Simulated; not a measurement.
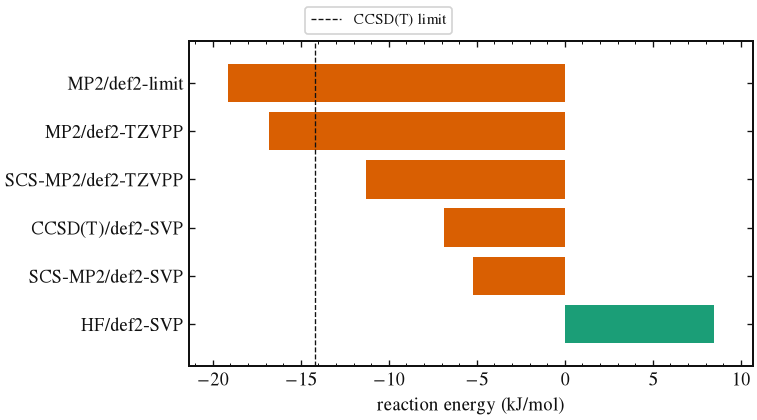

Electronic reaction energy of C₂H₇NO (CC(N)O) + CH₅N (CN) → C₃H₁₀N₂ (CNC(C)N) + H₂O (O) (SMILES in brackets) at several levels (functionals in def2-TZVPP unless a basis is named), isolated molecules at PBE0-D4 triple-zeta geometries, minima by their frequencies, no zero-point or thermal terms. The line is frozen-core CCSD(T) at the basis limit (MP2 extrapolated from triple and quadruple zeta, plus CCSD(T) less MP2 in a smaller set). The distance of MP2/def2-TZVPP, SCS-MP2/def2-TZVPP, CCSD(T)/def2-SVP, SCS-MP2/def2-SVP and HF/def2-SVP to the limit includes basis error.

What range do the values span, the line included?

Answer. From −19.1 kJ/mol (MP2/def2-limit) to 8.5 kJ/mol (HF/def2-SVP).

Give the values.

Answer.
| level | kJ/mol | less CCSD(T) limit |
| --- | --- | --- |
| MP2/def2-limit | −19.1 | −4.9 |
| MP2/def2-TZVPP | −16.8 | −2.6 |
| SCS-MP2/def2-TZVPP | −11.3 | 2.9 |
| CCSD(T)/def2-SVP | −6.8 | 7.4 |
| SCS-MP2/def2-SVP | −5.2 | 9.0 |
| HF/def2-SVP | 8.5 | 22.7 |
| CCSD(T) limit | −14.2 | 0.0 |

Known limits of this run: one conformer of each flexible molecule.
